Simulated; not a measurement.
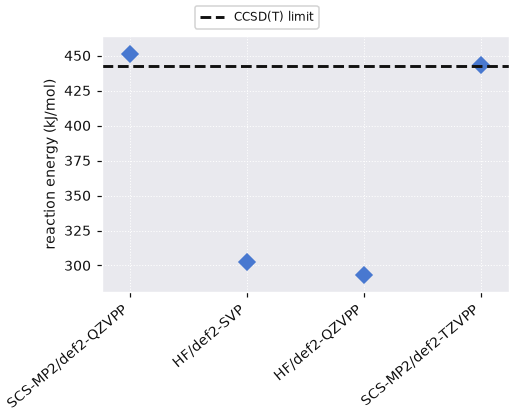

Electronic reaction energy of C₂H₆AlF (C[CH](F)[AlH2]) → CH₄AlF (F[CH2][AlH2]) + CH₂ ([CH2]) [triplet] (SMILES in brackets) at several levels (functionals in def2-TZVPP unless a basis is named), isolated molecules at PBE0-D4 triple-zeta geometries, minima by their frequencies, no zero-point or thermal terms. The line is frozen-core CCSD(T) at the basis limit (MP2 extrapolated from triple and quadruple zeta, plus CCSD(T) less MP2 in a smaller set). The distance of SCS-MP2/def2-QZVPP, HF/def2-SVP and SCS-MP2/def2-TZVPP to the limit includes basis error. The limit lies 11.4 kJ/mol from CCSD(T)/def2-TZVPP, so the line itself is uncertain by a part of that.

**What do zero-point energy and temperature add?**

Zero-point change −28.5 kJ/mol; at 298.15 K and 1 bar the CCSD(T) limit plus thermal terms gives an enthalpy of reaction of 419.9 and a free energy of 372.6 kJ/mol (harmonic PBE0-D4 modes, ideal gas).

**Give the values.**

| level | kJ/mol | less CCSD(T) limit |
| --- | --- | --- |
| SCS-MP2/def2-QZVPP | 451.2 | 9.0 |
| HF/def2-SVP | 302.7 | −139.5 |
| HF/def2-QZVPP | 293.4 | −148.8 |
| SCS-MP2/def2-TZVPP | 443.5 | 1.2 |
| CCSD(T) limit | 442.2 | 0.0 |

Known limits of this run: other spin states of the triplet species weren't compared here.
